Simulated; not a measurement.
**Molecular dynamics, with input and output: C₄H₄O₂ (part 1 of 5)**

The run: molecular dynamics of C₄H₄O₂, SMILES OC=C=C1CO1. Method and program: RKS revPBE-D4/STO-3G.

It belongs to a series of runs on one base structure; here: dynamics from the start. Figures and captions count atoms from 1; the log counts them from 0 in places.

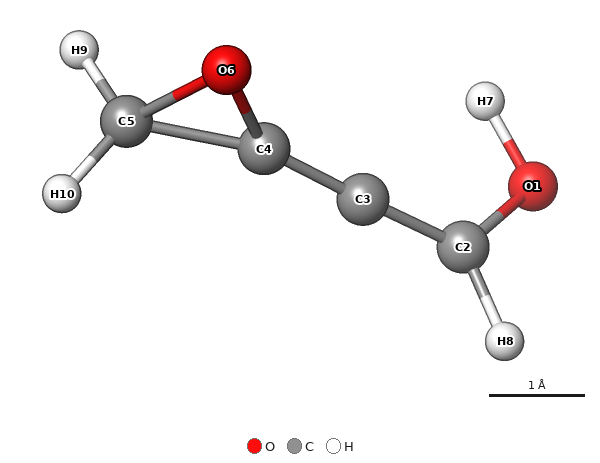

The structure as given in the input (ball-and-stick view, seen at a tilt; atoms are numbered from 1 in the order of the input).

Input
```yaml
crystal:
  periodic: [false, false, false]
  atoms:
    - { symbol: O, position_ang: [1.101656, -2.649562, 0.32593] }
    - { symbol: C, position_ang: [-0.119026, -1.908932, 0.276864] }
    - { symbol: C, position_ang: [-0.224442, -0.57934, 0.22584] }
    - { symbol: C, position_ang: [-0.261776, 0.724163, 0.149604] }
    - { symbol: C, position_ang: [-0.300627, 2.046015, -0.549722] }
    - { symbol: O, position_ang: [-0.321845, 1.913116, 0.971833] }
    - { symbol: H, position_ang: [1.810437, -1.887523, 0.314491] }
    - { symbol: H, position_ang: [-0.98433, -2.609911, 0.284529] }
    - { symbol: H, position_ang: [0.627372, 2.486863, -0.981911] }
    - { symbol: H, position_ang: [-1.244319, 2.414011, -1.014459] }
basis:
  gaussian: { orbitals: STO-3G }
hamiltonian:
  xc: revpbe
  dispersion: d4
md:
  timestep: 0.5
  n_steps: 400
  ensemble: nve_milne
  temperature: 1000.0
  initial_velocities: maxwell_boltzmann
  seed: 881217
  masses: [{ species: H, mass: 10.0 }]
scf:
  lower_state_search: "off"
```

Run on 1 thread of Arm Neoverse V1, 24 GiB of memory available, shared host.

Run as:
```bash
dft run input.yaml --threads 1 --pin off --max-ram 2048MiB --backend cpu --events-out ev --progress --plain --runs-dir out
```

What the program printed
```
Engine: dft, aarch64-unknown-linux-gnu
Functional definition: revPBE
  parameter kappa = 1.245
  parameter beta = 0.06672455060314922
  exchange = pbe_x(kappa = kappa, mu = beta*pi^2/3)
  correlation = pbe_c(beta = beta)
these checks for a lower state are left out or cut short: stability, starts, cluster_reference, orbital_swaps, neighbouring_geometries, increment
522 factors; integrals over basis functions are off by at most 1.4e-5 eV
mean field evaluation 1: about -8192.9620 eV, gradient 2.0e1 eV
mean field evaluation 2: about -8188.8769 eV, gradient 4.2e1 eV
mean field evaluation 4: about -8194.1605 eV, gradient 3.7e0 eV
mean field evaluation 8: about -8194.0128 eV, gradient 9.1e-2 eV
mean field evaluation 16: about -8194.0128 eV, gradient 2.7e-6 eV
mean field -8194.01278416 eV, -301.1244157167 hartree, gradient 4.7e-6 eV, S^2 0.000000; 0 other end points of the search recorded, 0 dependent functions left out
the calculation of the forces begins
reference -8194.01281208 eV, -301.1244167426 hartree; 22, 22 occupied and 12, 12 virtual orbitals, 522 factors
md step     0: t =     0.00 fs  T =  1000.0 K  F+E_penalty+E_count = -8194.59355983 eV  E_kin = 1.034080 eV  conserved = -8193.55947984 eV  (15 SCF iters)
these checks for a lower state are left out or cut short: stability, starts, cluster_reference, orbital_swaps, neighbouring_geometries, increment
522 factors; integrals over basis functions are off by at most 1.4e-5 eV
mean field -8194.00209204 eV, -301.1240227882 hartree, gradient 3.7e-6 eV, S^2 0.000000; 0 other end points of the search recorded, 0 dependent functions left out
the calculation of the forces begins
reference -8194.00211994 eV, -301.1240238135 hartree; 22, 22 occupied and 12, 12 virtual orbitals, 522 factors
md step     1: t =     0.50 fs  T =   989.8 K  F+E_penalty+E_count = -8194.58290774 eV  E_kin = 1.023518 eV  conserved = -8193.55939000 eV  (23 SCF iters)
[... from here on the SCF iterations and repeated set-up lines of each step are left out, up to the last step ...]
md step     2: t =     1.00 fs  T =   960.2 K  F+E_penalty+E_count = -8194.55238265 eV  E_kin = 0.992903 eV  conserved = -8193.55947945 eV  (23 SCF iters)
md step     3: t =     1.50 fs  T =   915.0 K  F+E_penalty+E_count = -8194.50572738 eV  E_kin = 0.946210 eV  conserved = -8193.55951706 eV  (23 SCF iters)
md step     4: t =     2.00 fs  T =   859.8 K  F+E_penalty+E_count = -8194.44856022 eV  E_kin = 0.889071 eV  conserved = -8193.55948912 eV  (23 SCF iters)
md step     5: t =     2.50 fs  T =   800.8 K  F+E_penalty+E_count = -8194.38761013 eV  E_kin = 0.828125 eV  conserved = -8193.55948477 eV  (23 SCF iters)
md step     6: t =     3.00 fs  T =   744.8 K  F+E_penalty+E_count = -8194.32970664 eV  E_kin = 0.770196 eV  conserved = -8193.55951053 eV  (23 SCF iters)
md step     7: t =     3.50 fs  T =   697.4 K  F+E_penalty+E_count = -8194.28068670 eV  E_kin = 0.721190 eV  conserved = -8193.55949719 eV  (23 SCF iters)
md step     8: t =     4.00 fs  T =   662.5 K  F+E_penalty+E_count = -8194.24453104 eV  E_kin = 0.685035 eV  conserved = -8193.55949603 eV  (23 SCF iters)
md step     9: t =     4.50 fs  T =   641.5 K  F+E_penalty+E_count = -8194.22282669 eV  E_kin = 0.663330 eV  conserved = -8193.55949694 eV  (23 SCF iters)
md step    10: t =     5.00 fs  T =   633.6 K  F+E_penalty+E_count = -8194.21469946 eV  E_kin = 0.655198 eV  conserved = -8193.55950122 eV  (23 SCF iters)
md step    11: t =     5.50 fs  T =   636.1 K  F+E_penalty+E_count = -8194.21730017 eV  E_kin = 0.657798 eV  conserved = -8193.55950227 eV  (23 SCF iters)
md step    12: t =     6.00 fs  T =   645.1 K  F+E_penalty+E_count = -8194.22655458 eV  E_kin = 0.667075 eV  conserved = -8193.55947978 eV  (23 SCF iters)
md step    13: t =     6.50 fs  T =   656.2 K  F+E_penalty+E_count = -8194.23802546 eV  E_kin = 0.678525 eV  conserved = -8193.55950032 eV  (23 SCF iters)
md step    14: t =     7.00 fs  T =   665.5 K  F+E_penalty+E_count = -8194.24772062 eV  E_kin = 0.688217 eV  conserved = -8193.55950384 eV  (23 SCF iters)
md step    15: t =     7.50 fs  T =   670.3 K  F+E_penalty+E_count = -8194.25260305 eV  E_kin = 0.693133 eV  conserved = -8193.55946986 eV  (23 SCF iters)
md step    16: t =     8.00 fs  T =   668.5 K  F+E_penalty+E_count = -8194.25082138 eV  E_kin = 0.691322 eV  conserved = -8193.55949927 eV  (23 SCF iters)
md step    17: t =     8.50 fs  T =   659.7 K  F+E_penalty+E_count = -8194.24170376 eV  E_kin = 0.682199 eV  conserved = -8193.55950504 eV  (23 SCF iters)
md step    18: t =     9.00 fs  T =   644.1 K  F+E_penalty+E_count = -8194.22554947 eV  E_kin = 0.666079 eV  conserved = -8193.55947093 eV  (23 SCF iters)
md step    19: t =     9.50 fs  T =   622.7 K  F+E_penalty+E_count = -8194.20338383 eV  E_kin = 0.643885 eV  conserved = -8193.55949910 eV  (23 SCF iters)
md step    20: t =    10.00 fs  T =   596.8 K  F+E_penalty+E_count = -8194.17668346 eV  E_kin = 0.617180 eV  conserved = -8193.55950303 eV  (23 SCF iters)
md step    21: t =    10.50 fs  T =   568.3 K  F+E_penalty+E_count = -8194.14716565 eV  E_kin = 0.587687 eV  conserved = -8193.55947825 eV  (23 SCF iters)
md step    22: t =    11.00 fs  T =   538.8 K  F+E_penalty+E_count = -8194.11665432 eV  E_kin = 0.557159 eV  conserved = -8193.55949554 eV  (23 SCF iters)
md step    23: t =    11.50 fs  T =   510.1 K  F+E_penalty+E_count = -8194.08693883 eV  E_kin = 0.527441 eV  conserved = -8193.55949763 eV  (23 SCF iters)
md step    24: t =    12.00 fs  T =   483.7 K  F+E_penalty+E_count = -8194.05968457 eV  E_kin = 0.500196 eV  conserved = -8193.55948880 eV  (23 SCF iters)
md step    25: t =    12.50 fs  T =   461.1 K  F+E_penalty+E_count = -8194.03634582 eV  E_kin = 0.476855 eV  conserved = -8193.55949100 eV  (23 SCF iters)
md step    26: t =    13.00 fs  T =   443.4 K  F+E_penalty+E_count = -8194.01800865 eV  E_kin = 0.458517 eV  conserved = -8193.55949175 eV  (23 SCF iters)
md step    27: t =    13.50 fs  T =   431.1 K  F+E_penalty+E_count = -8194.00528176 eV  E_kin = 0.445781 eV  conserved = -8193.55950066 eV  (23 SCF iters)
md step    28: t =    14.00 fs  T =   424.3 K  F+E_penalty+E_count = -8193.99821609 eV  E_kin = 0.438729 eV  conserved = -8193.55948692 eV  (23 SCF iters)
md step    29: t =    14.50 fs  T =   422.4 K  F+E_penalty+E_count = -8193.99623374 eV  E_kin = 0.436748 eV  conserved = -8193.55948616 eV  (23 SCF iters)
md step    30: t =    15.00 fs  T =   424.2 K  F+E_penalty+E_count = -8193.99819100 eV  E_kin = 0.438682 eV  conserved = -8193.55950942 eV  (22 SCF iters)
md step    31: t =    15.50 fs  T =   428.4 K  F+E_penalty+E_count = -8194.00253173 eV  E_kin = 0.443048 eV  conserved = -8193.55948337 eV  (22 SCF iters)
md step    32: t =    16.00 fs  T =   433.2 K  F+E_penalty+E_count = -8194.00749374 eV  E_kin = 0.448012 eV  conserved = -8193.55948201 eV  (22 SCF iters)
md step    33: t =    16.50 fs  T =   437.0 K  F+E_penalty+E_count = -8194.01140701 eV  E_kin = 0.451894 eV  conserved = -8193.55951348 eV  (22 SCF iters)
md step    34: t =    17.00 fs  T =   438.6 K  F+E_penalty+E_count = -8194.01298243 eV  E_kin = 0.453500 eV  conserved = -8193.55948251 eV  (23 SCF iters)
md step    35: t =    17.50 fs  T =   437.2 K  F+E_penalty+E_count = -8194.01154361 eV  E_kin = 0.452062 eV  conserved = -8193.55948193 eV  (23 SCF iters)
md step    36: t =    18.00 fs  T =   432.9 K  F+E_penalty+E_count = -8194.00715878 eV  E_kin = 0.447646 eV  conserved = -8193.55951274 eV  (23 SCF iters)
md step    37: t =    18.50 fs  T =   426.6 K  F+E_penalty+E_count = -8194.00060521 eV  E_kin = 0.441119 eV  conserved = -8193.55948617 eV  (23 SCF iters)
md step    38: t =    19.00 fs  T =   419.4 K  F+E_penalty+E_count = -8193.99318729 eV  E_kin = 0.433701 eV  conserved = -8193.55948621 eV  (23 SCF iters)
md step    39: t =    19.50 fs  T =   412.8 K  F+E_penalty+E_count = -8193.98639266 eV  E_kin = 0.426886 eV  conserved = -8193.55950677 eV  (23 SCF iters)
md step    40: t =    20.00 fs  T =   408.1 K  F+E_penalty+E_count = -8193.98146431 eV  E_kin = 0.421972 eV  conserved = -8193.55949250 eV  (23 SCF iters)
md step    41: t =    20.50 fs  T =   405.7 K  F+E_penalty+E_count = -8193.97903497 eV  E_kin = 0.419543 eV  conserved = -8193.55949186 eV  (23 SCF iters)
md step    42: t =    21.00 fs  T =   405.5 K  F+E_penalty+E_count = -8193.97886437 eV  E_kin = 0.419368 eV  conserved = -8193.55949687 eV  (23 SCF iters)
md step    43: t =    21.50 fs  T =   406.4 K  F+E_penalty+E_count = -8193.97979528 eV  E_kin = 0.420297 eV  conserved = -8193.55949830 eV  (23 SCF iters)
md step    44: t =    22.00 fs  T =   406.7 K  F+E_penalty+E_count = -8193.98002235 eV  E_kin = 0.420526 eV  conserved = -8193.55949633 eV  (23 SCF iters)
md step    45: t =    22.50 fs  T =   404.3 K  F+E_penalty+E_count = -8193.97753226 eV  E_kin = 0.418047 eV  conserved = -8193.55948516 eV  (23 SCF iters)
md step    46: t =    23.00 fs  T =   397.6 K  F+E_penalty+E_count = -8193.97067623 eV  E_kin = 0.411175 eV  conserved = -8193.55950108 eV  (23 SCF iters)
md step    47: t =    23.50 fs  T =   386.1 K  F+E_penalty+E_count = -8193.95875587 eV  E_kin = 0.399257 eV  conserved = -8193.55949896 eV  (23 SCF iters)
md step    48: t =    24.00 fs  T =   370.3 K  F+E_penalty+E_count = -8193.94240209 eV  E_kin = 0.382923 eV  conserved = -8193.55947939 eV  (23 SCF iters)
md step    49: t =    24.50 fs  T =   352.2 K  F+E_penalty+E_count = -8193.92368653 eV  E_kin = 0.364183 eV  conserved = -8193.55950376 eV  (23 SCF iters)
md step    50: t =    25.00 fs  T =   335.0 K  F+E_penalty+E_count = -8193.90590140 eV  E_kin = 0.346399 eV  conserved = -8193.55950249 eV  (23 SCF iters)
md step    51: t =    25.50 fs  T =   322.5 K  F+E_penalty+E_count = -8193.89300427 eV  E_kin = 0.333522 eV  conserved = -8193.55948254 eV  (23 SCF iters)
md step    52: t =    26.00 fs  T =   318.5 K  F+E_penalty+E_count = -8193.88886368 eV  E_kin = 0.329359 eV  conserved = -8193.55950508 eV  (23 SCF iters)
md step    53: t =    26.50 fs  T =   325.8 K  F+E_penalty+E_count = -8193.89643834 eV  E_kin = 0.336934 eV  conserved = -8193.55950429 eV  (23 SCF iters)
md step    54: t =    27.00 fs  T =   345.8 K  F+E_penalty+E_count = -8193.91711716 eV  E_kin = 0.357628 eV  conserved = -8193.55948930 eV  (23 SCF iters)
md step    55: t =    27.50 fs  T =   378.0 K  F+E_penalty+E_count = -8193.95037428 eV  E_kin = 0.390873 eV  conserved = -8193.55950110 eV  (23 SCF iters)
md step    56: t =    28.00 fs  T =   420.0 K  F+E_penalty+E_count = -8193.99378490 eV  E_kin = 0.434284 eV  conserved = -8193.55950047 eV  (23 SCF iters)
md step    57: t =    28.50 fs  T =   468.0 K  F+E_penalty+E_count = -8194.04344237 eV  E_kin = 0.483949 eV  conserved = -8193.55949341 eV  (23 SCF iters)
md step    58: t =    29.00 fs  T =   517.5 K  F+E_penalty+E_count = -8194.09462054 eV  E_kin = 0.535128 eV  conserved = -8193.55949227 eV  (23 SCF iters)
md step    59: t =    29.50 fs  T =   563.8 K  F+E_penalty+E_count = -8194.14250291 eV  E_kin = 0.583009 eV  conserved = -8193.55949349 eV  (23 SCF iters)
md step    60: t =    30.00 fs  T =   602.8 K  F+E_penalty+E_count = -8194.18287725 eV  E_kin = 0.623382 eV  conserved = -8193.55949528 eV  (22 SCF iters)
md step    61: t =    30.50 fs  T =   631.6 K  F+E_penalty+E_count = -8194.21264846 eV  E_kin = 0.653163 eV  conserved = -8193.55948578 eV  (22 SCF iters)
md step    62: t =    31.00 fs  T =   648.5 K  F+E_penalty+E_count = -8194.23011827 eV  E_kin = 0.670629 eV  conserved = -8193.55948975 eV  (22 SCF iters)
md step    63: t =    31.50 fs  T =   653.3 K  F+E_penalty+E_count = -8194.23506338 eV  E_kin = 0.675567 eV  conserved = -8193.55949672 eV  (22 SCF iters)
md step    64: t =    32.00 fs  T =   647.1 K  F+E_penalty+E_count = -8194.22862555 eV  E_kin = 0.669141 eV  conserved = -8193.55948461 eV  (22 SCF iters)
md step    65: t =    32.50 fs  T =   632.0 K  F+E_penalty+E_count = -8194.21306623 eV  E_kin = 0.653577 eV  conserved = -8193.55948945 eV  (22 SCF iters)
md step    66: t =    33.00 fs  T =   611.1 K  F+E_penalty+E_count = -8194.19144372 eV  E_kin = 0.631946 eV  conserved = -8193.55949758 eV  (23 SCF iters)
md step    67: t =    33.50 fs  T =   587.7 K  F+E_penalty+E_count = -8194.16723581 eV  E_kin = 0.607748 eV  conserved = -8193.55948775 eV  (23 SCF iters)
md step    68: t =    34.00 fs  T =   565.2 K  F+E_penalty+E_count = -8194.14397513 eV  E_kin = 0.584484 eV  conserved = -8193.55949143 eV  (23 SCF iters)
md step    69: t =    34.50 fs  T =   546.8 K  F+E_penalty+E_count = -8194.12488323 eV  E_kin = 0.565389 eV  conserved = -8193.55949467 eV  (23 SCF iters)
md step    70: t =    35.00 fs  T =   534.8 K  F+E_penalty+E_count = -8194.11255376 eV  E_kin = 0.553062 eV  conserved = -8193.55949151 eV  (22 SCF iters)
md step    71: t =    35.50 fs  T =   531.1 K  F+E_penalty+E_count = -8194.10872332 eV  E_kin = 0.549230 eV  conserved = -8193.55949311 eV  (23 SCF iters)
md step    72: t =    36.00 fs  T =   536.3 K  F+E_penalty+E_count = -8194.11410354 eV  E_kin = 0.554613 eV  conserved = -8193.55949046 eV  (23 SCF iters)
md step    73: t =    36.50 fs  T =   550.1 K  F+E_penalty+E_count = -8194.12832047 eV  E_kin = 0.568825 eV  conserved = -8193.55949535 eV  (23 SCF iters)
md step    74: t =    37.00 fs  T =   571.0 K  F+E_penalty+E_count = -8194.14997372 eV  E_kin = 0.590480 eV  conserved = -8193.55949380 eV  (23 SCF iters)
md step    75: t =    37.50 fs  T =   596.9 K  F+E_penalty+E_count = -8194.17676448 eV  E_kin = 0.617279 eV  conserved = -8193.55948594 eV  (23 SCF iters)
md step    76: t =    38.00 fs  T =   624.9 K  F+E_penalty+E_count = -8194.20572644 eV  E_kin = 0.646229 eV  conserved = -8193.55949768 eV  (23 SCF iters)
md step    77: t =    38.50 fs  T =   651.8 K  F+E_penalty+E_count = -8194.23353676 eV  E_kin = 0.674044 eV  conserved = -8193.55949285 eV  (23 SCF iters)
md step    78: t =    39.00 fs  T =   674.4 K  F+E_penalty+E_count = -8194.25686594 eV  E_kin = 0.697383 eV  conserved = -8193.55948271 eV  (23 SCF iters)
md step    79: t =    39.50 fs  T =   689.8 K  F+E_penalty+E_count = -8194.27276966 eV  E_kin = 0.713272 eV  conserved = -8193.55949746 eV  (23 SCF iters)
md step    80: t =    40.00 fs  T =   695.9 K  F+E_penalty+E_count = -8194.27908602 eV  E_kin = 0.719593 eV  conserved = -8193.55949274 eV  (23 SCF iters)
md step    81: t =    40.50 fs  T =   691.7 K  F+E_penalty+E_count = -8194.27478929 eV  E_kin = 0.715304 eV  conserved = -8193.55948500 eV  (23 SCF iters)
md step    82: t =    41.00 fs  T =   677.7 K  F+E_penalty+E_count = -8194.26025831 eV  E_kin = 0.700761 eV  conserved = -8193.55949683 eV  (23 SCF iters)
md step    83: t =    41.50 fs  T =   655.5 K  F+E_penalty+E_count = -8194.23736173 eV  E_kin = 0.677868 eV  conserved = -8193.55949403 eV  (23 SCF iters)
md step    84: t =    42.00 fs  T =   628.4 K  F+E_penalty+E_count = -8194.20933554 eV  E_kin = 0.649843 eV  conserved = -8193.55949295 eV  (23 SCF iters)
md step    85: t =    42.50 fs  T =   600.4 K  F+E_penalty+E_count = -8194.18040049 eV  E_kin = 0.620904 eV  conserved = -8193.55949624 eV  (23 SCF iters)
md step    86: t =    43.00 fs  T =   576.0 K  F+E_penalty+E_count = -8194.15510548 eV  E_kin = 0.595609 eV  conserved = -8193.55949671 eV  (23 SCF iters)
md step    87: t =    43.50 fs  T =   559.0 K  F+E_penalty+E_count = -8194.13755393 eV  E_kin = 0.578050 eV  conserved = -8193.55950361 eV  (23 SCF iters)
md step    88: t =    44.00 fs  T =   552.3 K  F+E_penalty+E_count = -8194.13062981 eV  E_kin = 0.571136 eV  conserved = -8193.55949377 eV  (23 SCF iters)
md step    89: t =    44.50 fs  T =   556.9 K  F+E_penalty+E_count = -8194.13540240 eV  E_kin = 0.575905 eV  conserved = -8193.55949700 eV  (23 SCF iters)
md step    90: t =    45.00 fs  T =   571.9 K  F+E_penalty+E_count = -8194.15094054 eV  E_kin = 0.591431 eV  conserved = -8193.55950931 eV  (23 SCF iters)
md step    91: t =    45.50 fs  T =   594.8 K  F+E_penalty+E_count = -8194.17453886 eV  E_kin = 0.615051 eV  conserved = -8193.55948739 eV  (23 SCF iters)
md step    92: t =    46.00 fs  T =   621.6 K  F+E_penalty+E_count = -8194.20231139 eV  E_kin = 0.642818 eV  conserved = -8193.55949338 eV  (23 SCF iters)
md step    93: t =    46.50 fs  T =   648.4 K  F+E_penalty+E_count = -8194.23002126 eV  E_kin = 0.670513 eV  conserved = -8193.55950825 eV  (23 SCF iters)
md step    94: t =    47.00 fs  T =   671.5 K  F+E_penalty+E_count = -8194.25387513 eV  E_kin = 0.694393 eV  conserved = -8193.55948253 eV  (23 SCF iters)
md step    95: t =    47.50 fs  T =   688.2 K  F+E_penalty+E_count = -8194.27113570 eV  E_kin = 0.711644 eV  conserved = -8193.55949126 eV  (23 SCF iters)
md step    96: t =    48.00 fs  T =   697.1 K  F+E_penalty+E_count = -8194.28040548 eV  E_kin = 0.720902 eV  conserved = -8193.55950368 eV  (22 SCF iters)
md step    97: t =    48.50 fs  T =   698.3 K  F+E_penalty+E_count = -8194.28157105 eV  E_kin = 0.722085 eV  conserved = -8193.55948581 eV  (23 SCF iters)
md step    98: t =    49.00 fs  T =   692.4 K  F+E_penalty+E_count = -8194.27550533 eV  E_kin = 0.716012 eV  conserved = -8193.55949312 eV  (23 SCF iters)
md step    99: t =    49.50 fs  T =   680.9 K  F+E_penalty+E_count = -8194.26359657 eV  E_kin = 0.704099 eV  conserved = -8193.55949752 eV  (22 SCF iters)
md step   100: t =    50.00 fs  T =   665.1 K  F+E_penalty+E_count = -8194.24727572 eV  E_kin = 0.687782 eV  conserved = -8193.55949344 eV  (22 SCF iters)
md step   101: t =    50.50 fs  T =   646.2 K  F+E_penalty+E_count = -8194.22769870 eV  E_kin = 0.668203 eV  conserved = -8193.55949533 eV  (23 SCF iters)
md step   102: t =    51.00 fs  T =   624.8 K  F+E_penalty+E_count = -8194.20556785 eV  E_kin = 0.646079 eV  conserved = -8193.55948871 eV  (23 SCF iters)
md step   103: t =    51.50 fs  T =   601.2 K  F+E_penalty+E_count = -8194.18117785 eV  E_kin = 0.621678 eV  conserved = -8193.55949994 eV  (23 SCF iters)
md step   104: t =    52.00 fs  T =   575.5 K  F+E_penalty+E_count = -8194.15464669 eV  E_kin = 0.595151 eV  conserved = -8193.55949555 eV  (23 SCF iters)
md step   105: t =    52.50 fs  T =   548.0 K  F+E_penalty+E_count = -8194.12618035 eV  E_kin = 0.566699 eV  conserved = -8193.55948118 eV  (23 SCF iters)
md step   106: t =    53.00 fs  T =   519.1 K  F+E_penalty+E_count = -8194.09634183 eV  E_kin = 0.536839 eV  conserved = -8193.55950327 eV  (23 SCF iters)
md step   107: t =    53.50 fs  T =   490.0 K  F+E_penalty+E_count = -8194.06622703 eV  E_kin = 0.506732 eV  conserved = -8193.55949519 eV  (23 SCF iters)
md step   108: t =    54.00 fs  T =   462.2 K  F+E_penalty+E_count = -8194.03745509 eV  E_kin = 0.477975 eV  conserved = -8193.55947968 eV  (23 SCF iters)
md step   109: t =    54.50 fs  T =   437.6 K  F+E_penalty+E_count = -8194.01201465 eV  E_kin = 0.452509 eV  conserved = -8193.55950545 eV  (23 SCF iters)
md step   110: t =    55.00 fs  T =   418.2 K  F+E_penalty+E_count = -8193.99195935 eV  E_kin = 0.432463 eV  conserved = -8193.55949672 eV  (24 SCF iters)
md step   111: t =    55.50 fs  T =   405.7 K  F+E_penalty+E_count = -8193.97902876 eV  E_kin = 0.419545 eV  conserved = -8193.55948364 eV  (24 SCF iters)
md step   112: t =    56.00 fs  T =   401.1 K  F+E_penalty+E_count = -8193.97429363 eV  E_kin = 0.414791 eV  conserved = -8193.55950281 eV  (24 SCF iters)
md step   113: t =    56.50 fs  T =   404.6 K  F+E_penalty+E_count = -8193.97786571 eV  E_kin = 0.418370 eV  conserved = -8193.55949583 eV  (24 SCF iters)
md step   114: t =    57.00 fs  T =   415.2 K  F+E_penalty+E_count = -8193.98879878 eV  E_kin = 0.429309 eV  conserved = -8193.55948959 eV  (24 SCF iters)
md step   115: t =    57.50 fs  T =   431.0 K  F+E_penalty+E_count = -8194.00517422 eV  E_kin = 0.445678 eV  conserved = -8193.55949623 eV  (24 SCF iters)
md step   116: t =    58.00 fs  T =   449.5 K  F+E_penalty+E_count = -8194.02432738 eV  E_kin = 0.464834 eV  conserved = -8193.55949310 eV  (24 SCF iters)
md step   117: t =    58.50 fs  T =   467.8 K  F+E_penalty+E_count = -8194.04323699 eV  E_kin = 0.483742 eV  conserved = -8193.55949463 eV  (23 SCF iters)
md step   118: t =    59.00 fs  T =   483.0 K  F+E_penalty+E_count = -8194.05894272 eV  E_kin = 0.499456 eV  conserved = -8193.55948721 eV  (23 SCF iters)
```

Timing: the revPBE-D4/STO-3G dynamics run behind this (10 atoms in its input) needed 9.2 min on one thread of Arm Neoverse V1. The machine was shared, and the program was a development build.
